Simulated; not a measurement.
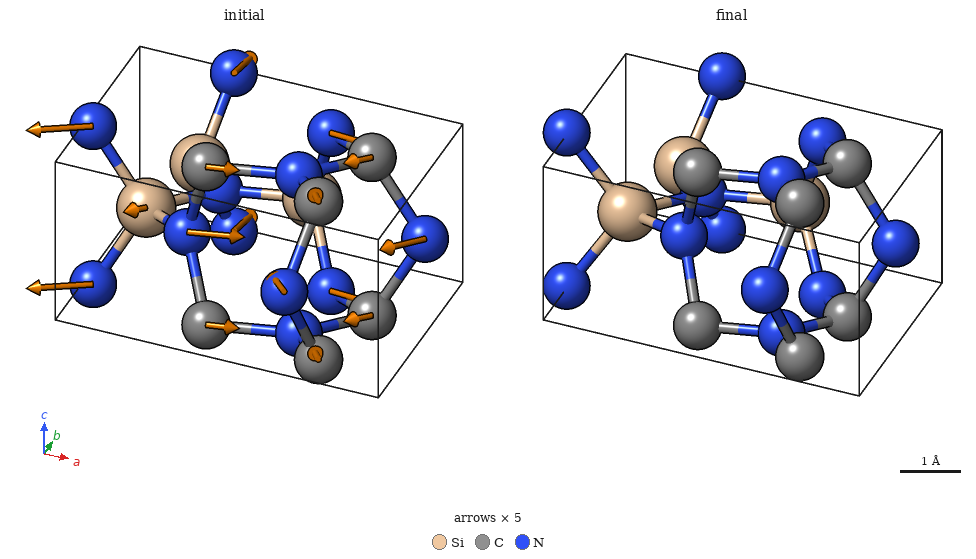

The structure of solid Si3C3N8 (built on the beta-nitride host type) before (left) and after (right) a relaxation, at one scale. The orange arrows give the displacements (the part carried along by the change of the cell is left out), 5 times their true length.

A ball-and-stick model of the cell of the calculation, seen slightly off an axis.

Level of theory: DFT, PBE, plane waves, PAW.

Input file:
```yaml
crystal:
  lattice:
    - [7.24160027, 0.0, 0.0]
    - [-3.62080013, 6.2714098, 0.0]
    - [0.0, 0.0, 2.76654185]
  atoms:
    - { symbol: Si, position: [0.23108243, 0.82494615, 0.5] }
    - { symbol: C, position: [0.40613628, 0.23108243, 0.0] }
    - { symbol: C, position: [0.82494615, 0.59386372, 0.0] }
    - { symbol: Si, position: [0.17505385, 0.40613628, 0.5] }
    - { symbol: Si, position: [0.59386372, 0.76891757, 0.5] }
    - { symbol: C, position: [0.76891757, 0.17505385, 0.0] }
    - { symbol: "N", position: [0.33333333, 0.66666667, 0.5] }
    - { symbol: "N", position: [0.66666667, 0.33333333, 0.0] }
    - { symbol: "N", position: [0.96919449, 0.6698534, 0.5] }
    - { symbol: "N", position: [0.29934109, 0.96919449, 0.0] }
    - { symbol: "N", position: [0.6698534, 0.70065891, 0.0] }
    - { symbol: "N", position: [0.3301466, 0.29934109, 0.5] }
    - { symbol: "N", position: [0.03080551, 0.3301466, 0.0] }
    - { symbol: "N", position: [0.70065891, 0.03080551, 0.5] }
kpoints:
  mp_grid: { grid: [6, 6, 8] }
hamiltonian:
  xc: pbe
scf:
  occupations: { method: fermi_dirac, width: 0.02 }
relax:
  f_tol: 0.005
  cell: {}
```

### Describe what moved and what it gained.

The largest moves relative to the cell, 0.24 Å, are those of N10, N11 and N13. N13 goes along [−1 −1 0]. By element the largest moves are N 0.24 Å, C 0.13 Å, Si 0.10 Å. The volume changes by −7.2 %, with a = b 7.242 → 7.084 Å (−2.2 %), c 2.767 → 2.683 Å (−3.0 %). Among the contacts that change: C2–N10 1.652 → 1.435 Å, C2–N8 1.646 → 1.485 Å, Si1–N9 1.652 → 1.756 Å, C2–N12 1.653 → 1.584 Å. Among the angles between lasting bonds that change: N11–Si5–N11 113.6° → 104.8°, Si4–N13–Si4 113.6° → 104.8°, N7–Si5–N14 106.8° → 98.4°. The space group stays P-6 (No. 174). After 11 accepted moves (14 points after the start) the energy has fallen by 297 meV per atom. Largest force component: 6.1 eV/Å at the start, 0.0013 eV/Å at the end. The pressure goes from −6.04 to −0.01 GPa. The line search rejected the trial step at point 6 of the run, counted from 0. The SCF was repeated twice at an unchanged geometry on a basis and grid sized afresh for the cell, which shifted the energy by 2.0 meV per atom at most. Cost: 110 s on 1 × NVIDIA H100 80GB HBM3 with 2 threads of AMD EPYC 7R13 Processor (Zen 3) (shared host), peak memory 1 GiB.
